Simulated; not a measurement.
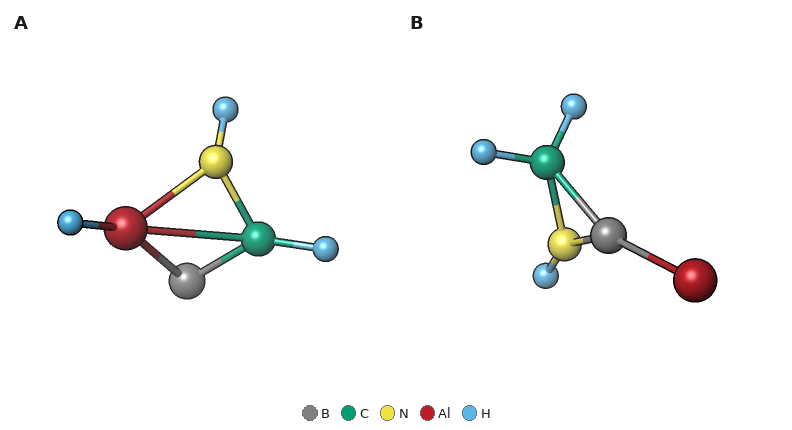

2 stationary structures of one formula. Geometries: PBE-D4/def2-SVP. Electronic energies: PBE-D4/def2-SVP, without zero-point energy. No frequency run is at hand to confirm each as a minimum. Each is one conformer, not always the lowest.

Rank them by energy, lowest first.

B is lowest (Cs); A lies 0.969 eV above it (C1).

Timing: of two timed runs behind this (inputs of 7 atoms), the shorter needed 16 s of wall time and the longer 25 s, on 2 threads of Arm Neoverse V2. The hosts were shared, and the program was a development build.
